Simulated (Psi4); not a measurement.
Energy and gradient calculation, with input and output: BBrCl₂

The run: energy and gradient calculation of BBrCl₂, SMILES ClB(Cl)Br. Method and program: r2SCAN/def2-TZVP, RKS (Psi4 1.11).

The geometry comes from this level: PBE0-D4/def2-TZVP.

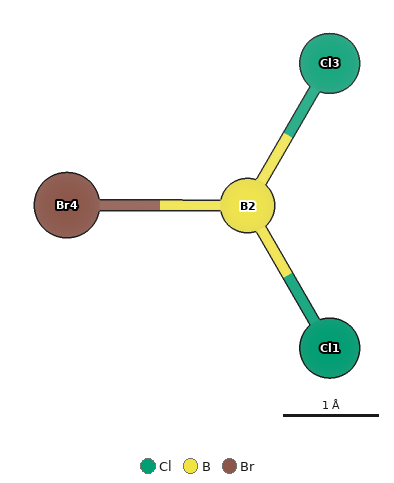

Fig. 1: The input geometry (ball-and-stick view, seen on its broad side; atoms are numbered from 1 in the order of the input). Bond lengths as drawn: B–Br 1.90 Å and B–Cl 1.73 Å.

## Input (run.py)
```python
import psi4

psi4.set_memory('1600 MB')
psi4.set_num_threads(1)
psi4.core.set_output_file('psi4.out', False)

mol = psi4.geometry("""
0 1
Cl     0.582100     0.666000     1.510800
B      0.037200    -0.038100     0.022100
Cl     0.444300    -1.679200    -0.365600
Br    -1.008100     0.991100    -1.187600
symmetry c1
""")

psi4.set_options({
    'basis': 'def2-TZVP',
    'scf_type': 'df',
    'guess': 'sap',
})

energy_value = psi4.gradient('r2scan', molecule=mol)
print('gradient / Eh bohr^-1')
print(energy_value.np.round(6))
```

Launched with:
```bash
python run.py
```

## Log
```
gradient() will perform analytic gradient computation.

   => Loading Basis Set <=

    Name: DEF2-TZVP
    Role: ORBITAL
    Keyword: BASIS

         ---------------------------------------------------------
                                   SCF
                              RKS Reference
                        1 Threads,   1525 MiB Core
         ---------------------------------------------------------

  ==> Geometry <==

    Molecular point group: c1
    Full point group: C1

    Geometry (in Angstrom), charge = 0, multiplicity = 1:

       Center              X                  Y                   Z               Mass
    ------------   -----------------  -----------------  -----------------  -----------------
         CL           0.852677708277     0.400989046920     1.845042426855    34.968852682000
         B            0.307777708277    -0.303110953080     0.356342426855    11.009305360000
         CL           0.714877708277    -1.944210953080    -0.031357573145    34.968852682000
         BR          -0.737522291723     0.726089046920    -0.853357573145    78.918337600000

  Running in c1 symmetry.

  Rotational constants: A =      0.10666  B =      0.05862  C =      0.03783 [cm^-1]
  Rotational constants: A =   3197.46356  B =   1757.39795  C =   1134.08133 [MHz]
  Nuclear repulsion =  351.409229119585689

  Charge       = 0
  Multiplicity = 1
  Electrons    = 74
  Nalpha       = 37
  Nbeta        = 37

  ==> Algorithm <==

  SCF Algorithm Type is DF.
  DIIS enabled.
  MOM disabled.
  Fractional occupation disabled.
  Guess Type is SAP.
  Energy threshold   = 1.00e-08
  Density threshold  = 1.00e-08
  Integral threshold = 1.00e-12

  ==> Primary Basis <==

  Basis Set: DEF2-TZVP
    Blend: DEF2-TZVP
    Number of shells: 53
    Number of basis functions: 153
    Number of Cartesian functions: 175
    Spherical Harmonics?: true
    Max angular momentum: 3

  ==> DFT Potential <==

   => LibXC <=

    Version 7.1.2

   => Composite Functional: R2SCAN <=

    r2SCAN Meta-GGA XC Functional  (0.1021/acs.jpclett.0c02405)

    Deriv               =              1
    GGA                 =           TRUE
    Meta                =           TRUE

    Exchange Hybrid     =          FALSE
    MP2 Hybrid          =          FALSE

   => Exchange Functionals <=

    1.0000   XC_MGGA_X_R2SCAN

   => Correlation Functionals <=

    1.0000   XC_MGGA_C_R2SCAN

   => LibXC Density Thresholds  <==

    XC_MGGA_C_R2SCAN:  1.00E-15
    XC_MGGA_X_R2SCAN:  1.00E-11

   => Molecular Quadrature <=

    Radial Scheme          =       TREUTLER
    Pruning Scheme         =           NONE
    Nuclear Scheme         =       TREUTLER

    Blocking Scheme        =         OCTREE
    BS radius alpha        =              1
    Pruning alpha          =              1
    Radial Points          =             75
    Spherical Points       =            302
    Total Points           =          85328
    Total Blocks           =            735
    Max Points             =            256
    Max Functions          =            138
    Weights Tolerance      =       1.00E-15

   => Loading Basis Set <=

    Name: (DEF2-TZVP AUX)
    Role: JKFIT
    Keyword: DF_BASIS_SCF

  ==> Integral Setup <==

  DFHelper Memory: AOs need 0.108 GiB; user supplied 0.442 GiB.
  SCF_SUBTYPE=INCORE selected. In-core MEM_DF algorithm will be used.
  Using in-core AOs.

  ==> MemDFJK: Density-Fitted J/K Matrices <==

    J tasked:                   Yes
    K tasked:                    No
    wK tasked:                   No
    Memory [MiB]:               452
    Algorithm:                 Core
    Schwarz Cutoff:           1E-12
    Mask sparsity (%):       4.3146
    Fitting Condition:        1E-10

   => Auxiliary Basis Set <=

  Basis Set: (DEF2-TZVP AUX)
    Blend: DEF2-UNIVERSAL-JKFIT
    Number of shells: 161
    Number of basis functions: 597
    Number of Cartesian functions: 770
    Spherical Harmonics?: true
    Max angular momentum: 5

  Cached 100.0% of DFT collocation blocks in 0.676 [GiB].

  Minimum eigenvalue in the overlap matrix is 1.2314886213E-03.
  Reciprocal condition number of the overlap matrix is 2.3518668635E-04.
    Using symmetric orthogonalization.

  ==> Pre-Iterations <==

  ==> SAP guess <==

   => Molecular Quadrature <=

    Radial Scheme          =       TREUTLER
    Pruning Scheme         =           NONE
    Nuclear Scheme         =       TREUTLER

    Blocking Scheme        =         OCTREE
    BS radius alpha        =              1
    Pruning alpha          =              1
    Radial Points          =             75
    Spherical Points       =            302
    Total Points           =          85329
    Total Blocks           =            733
    Max Points             =            256
    Max Functions          =            138
    Weights Tolerance      =       1.00E-15

   -------------------------------------------------------
    Irrep   Nso     Nmo     Nalpha   Nbeta   Ndocc  Nsocc
   -------------------------------------------------------
     A        153     153      37      37      37       0
   -------------------------------------------------------
    Total     153     153      37      37      37       0
   -------------------------------------------------------

  ==> Iterations <==

                           Total Energy        Delta E     RMS |[F,P]|

   @DF-RKS iter   1: -3518.03456856857156   -3.51803e+03   1.12593e-02 ADIIS/DIIS
   @DF-RKS iter   2: -3516.26925418175415    1.76531e+00   1.43721e-02 ADIIS/DIIS
   @DF-RKS iter   3: -3519.44579647054343   -3.17654e+00   1.32339e-03 ADIIS/DIIS
   @DF-RKS iter   4: -3519.45578548513095   -9.98901e-03   1.10184e-03 ADIIS/DIIS
   @DF-RKS iter   5: -3519.47008116979623   -1.42957e-02   3.50160e-04 ADIIS/DIIS
   @DF-RKS iter   6: -3519.47135133224583   -1.27016e-03   4.76457e-05 DIIS
   @DF-RKS iter   7: -3519.47137177496370   -2.04427e-05   2.13473e-05 DIIS
   @DF-RKS iter   8: -3519.47137500547979   -3.23052e-06   3.43645e-06 DIIS
   @DF-RKS iter   9: -3519.47137520307751   -1.97598e-07   5.36954e-07 DIIS
   @DF-RKS iter  10: -3519.47137520713704   -4.05953e-09   1.40181e-07 DIIS
   @DF-RKS iter  11: -3519.47137520735532   -2.18279e-10   3.29113e-08 DIIS
   @DF-RKS iter  12: -3519.47137520736896   -1.36424e-11   7.51872e-09 DIIS
  Energy and wave function converged.

  ==> Post-Iterations <==

   Electrons on quadrature grid:
      Ntotal   =   74.0000034425 ; deviation = 3.443e-06

    Orbital Energies [Eh]
    ---------------------

    Doubly Occupied:

       1A   -482.241898     2A   -101.214347     3A   -101.214331
       4A    -62.320473     5A    -56.100464     6A    -56.098736
       7A    -56.097968     8A     -9.391802     9A     -9.391784
      10A     -8.652390    11A     -7.133203    12A     -7.133185
      13A     -7.128779    14A     -7.128761    15A     -7.126653
      16A     -7.126635    17A     -6.773497    18A     -6.455385
      19A     -6.449160    20A     -6.446544    21A     -2.553983
      22A     -2.552503    23A     -2.550655    24A     -2.545952
      25A     -2.545791    26A     -0.851405    27A     -0.811977
      28A     -0.765270    29A     -0.499806    30A     -0.429746
      31A     -0.416611    32A     -0.380451    33A     -0.326387
      34A     -0.322195    35A     -0.318212    36A     -0.303109
      37A     -0.281429

    Virtual:

      38A     -0.090715    39A      0.001151    40A      0.047876
      41A      0.062539    42A      0.073117    43A      0.122881
      44A      0.128998    45A      0.136048    46A      0.216835
      47A      0.227046    48A      0.228665    49A      0.234219
      50A      0.234836    51A      0.282764    52A      0.286577
      53A      0.290708    54A      0.293205    55A      0.335515
      56A      0.335566    57A      0.348376    58A      0.378746
      59A      0.382774    60A      0.397363    61A      0.410790
      62A      0.435155    63A      0.526950    64A      0.543123
      65A      0.569570    66A      0.571525    67A      0.587767
      68A      0.598056    69A      0.636384    70A      0.680053
      71A      0.775336    72A      0.795951    73A      0.799848
      74A      0.901637    75A      0.925995    76A      0.953886
      77A      0.990024    78A      1.038348    79A      1.053735
      80A      1.141864    81A      1.157763    82A      1.253301
      83A      1.333242    84A      1.344685    85A      1.348198
      86A      1.362301    87A      1.504590    88A      1.506489
      89A      1.509512    90A      1.594184    91A      1.603040
      92A      1.615773    93A      1.620950    94A      1.631042
      95A      1.658348    96A      1.696100    97A      1.711636
      98A      1.728092    99A      1.747956   100A      1.750092
     101A      1.756186   102A      1.779869   103A      1.828236
     104A      1.829735   105A      1.852043   106A      1.886294
     107A      1.892460   108A      1.901561   109A      1.956676
     110A      1.961244   111A      1.962739   112A      2.028445
     113A      2.067702   114A      2.070375   115A      2.075605
     116A      2.082711   117A      2.103632   118A      2.164720
     119A      2.245170   120A      2.283177   121A      2.289483
     122A      2.303330   123A      2.308174   124A      2.357082
     125A      2.409309   126A      2.423115   127A      2.593698
     128A      2.600771   129A      2.627514   130A      2.643551
     131A      2.759764   132A      2.837991   133A      2.959192
     134A      3.002987   135A      3.009910   136A      3.278522
     137A      3.336620   138A      3.398556   139A      4.054170
     140A      4.065025   141A      4.166572   142A      4.250466
     143A      4.351474   144A      7.478653   145A     10.746498
     146A     10.789775   147A     10.797746   148A     10.894515
     149A     11.281932   150A     11.282595   151A     14.181493
     152A     25.158055   153A     25.211063

    Final Occupation by Irrep:
              A
    DOCC [    37 ]
    NA   [    37 ]
    NB   [    37 ]

  @DF-RKS Final Energy: -3519.47137520736896

   => Energetics <=

    Nuclear Repulsion Energy =            351.4092291195856887
    One-Electron Energy =               -5586.9239856904969201
    Two-Electron Energy =                1867.9269403575037813
    DFT Exchange-Correlation Energy =    -151.8835589939613442
    Empirical Dispersion Energy =           0.0000000000000000
    VV10 Nonlocal Energy =                  0.0000000000000000
    Total Energy =                      -3519.4713752073689648

Computation Completed

Properties will be evaluated at   0.000000,   0.000000,   0.000000 [a0]

Properties computed using the SCF density matrix

 Multipole Moments:

 ------------------------------------------------------------------------------------
     Multipole            Electronic (a.u.)      Nuclear  (a.u.)        Total (a.u.)
 ------------------------------------------------------------------------------------

 L = 1.  Multiply by 2.5417464519 to convert [e a0] to [Debye]
 Dipole X            :         -4.4736966            4.4863051            0.0126085
 Dipole Y            :          4.4043907           -4.4166878           -0.0122971
 Dipole Z            :         -5.1760118            5.1907745            0.0147627
 Magnitude           :                                                    0.0229811

 ------------------------------------------------------------------------------------

	total time  =         13 seconds =       0.22 minutes

         ------------------------------------------------------------
                                   SCF GRAD
         ------------------------------------------------------------

  ==> Geometry <==

    Molecular point group: c1
    Full point group: C1

    Geometry (in Angstrom), charge = 0, multiplicity = 1:

       Center              X                  Y                   Z               Mass
    ------------   -----------------  -----------------  -----------------  -----------------
         CL           0.852677708277     0.400989046920     1.845042426855    34.968852682000
         B            0.307777708277    -0.303110953080     0.356342426855    11.009305360000
         CL           0.714877708277    -1.944210953080    -0.031357573145    34.968852682000
         BR          -0.737522291723     0.726089046920    -0.853357573145    78.918337600000

  Nuclear repulsion =  351.409229119585689

  ==> Basis Set <==

  Basis Set: DEF2-TZVP
    Blend: DEF2-TZVP
    Number of shells: 53
    Number of basis functions: 153
    Number of Cartesian functions: 175
    Spherical Harmonics?: true
    Max angular momentum: 3

  ==> DFJKGrad: Density-Fitted SCF Gradients <==

    Gradient:                    1
    J tasked:                  Yes
    K tasked:                   No
    wK tasked:                  No
    Integrals threads:           1
    Memory [MiB]:             1144
    Schwarz Cutoff:          1E-12
    Fitting Condition:       1E-10

   => Auxiliary Basis Set <=

  Basis Set: (DEF2-TZVP AUX)
    Blend: DEF2-UNIVERSAL-JKFIT
    Number of shells: 161
    Number of basis functions: 597
    Number of Cartesian functions: 770
    Spherical Harmonics?: true
    Max angular momentum: 5

  ==> DFT Potential <==

   => LibXC <=

    Version 7.1.2

   => Composite Functional: R2SCAN <=

    r2SCAN Meta-GGA XC Functional  (0.1021/acs.jpclett.0c02405)

    Deriv               =              1
    GGA                 =           TRUE
    Meta                =           TRUE

    Exchange Hybrid     =          FALSE
    MP2 Hybrid          =          FALSE

   => Exchange Functionals <=

    1.0000   XC_MGGA_X_R2SCAN

   => Correlation Functionals <=

    1.0000   XC_MGGA_C_R2SCAN

   => LibXC Density Thresholds  <==

    XC_MGGA_C_R2SCAN:  1.00E-15
    XC_MGGA_X_R2SCAN:  1.00E-11

   => Molecular Quadrature <=

    Radial Scheme          =       TREUTLER
    Pruning Scheme         =           NONE
    Nuclear Scheme         =       TREUTLER

    Blocking Scheme        =         OCTREE
    BS radius alpha        =              1
    Pruning alpha          =              1
    Radial Points          =             75
    Spherical Points       =            302
    Total Points           =          85328
    Total Blocks           =            735
    Max Points             =            256
    Max Functions          =            138
    Weights Tolerance      =       1.00E-15

  -Total Gradient:
     Atom            X                  Y                   Z
    ------   -----------------  -----------------  -----------------
       1       -0.001019299855    -0.001220716851    -0.002733253111
       2        0.000121471583    -0.000111161882     0.000189037965
       3       -0.000764567626     0.002964743548     0.000631718693
       4        0.002685030005    -0.002639056923     0.003096483056

	total time  =          5 seconds =       0.08 minutes
```

## Standard output
```
gradient / Eh bohr^-1
[[-0.001019 -0.001221 -0.002733]
 [ 0.000121 -0.000111  0.000189]
 [-0.000765  0.002965  0.000632]
 [ 0.002685 -0.002639  0.003096]]
```

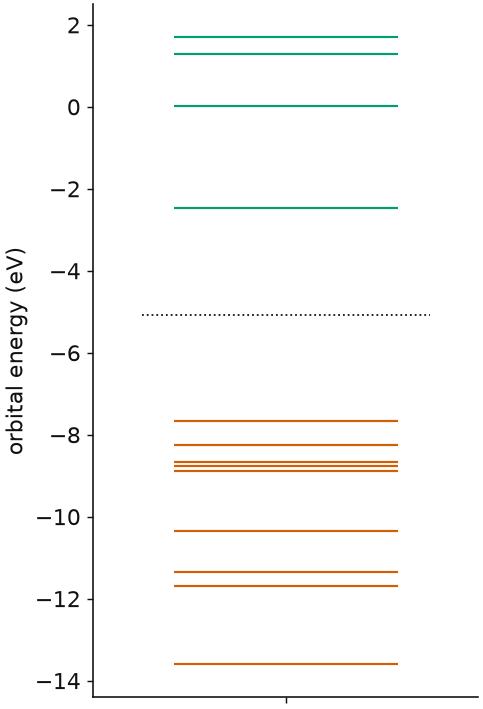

Fig. 2: Orbital energies near the frontier; the dotted line parts filled from empty levels, and levels within 0.02 eV of each other stand side by side. Highest filled −7.66 eV, lowest empty −2.47 eV, 5.19 eV apart.

## Key numbers

```csv
quantity,value
outcome,converged
total energy,−3519.471375 hartree
basis functions,153
largest force,0.251 eV/Å
HOMO,−7.66 eV
LUMO,−2.47 eV
dipole moment,0.06 D
hardware,"1 thread of Intel Xeon @ 2.50GHz (Skylake/Cascade Lake), 16 GiB of memory available, shared host"
wall time,20 s
peak memory,1 GiB
```
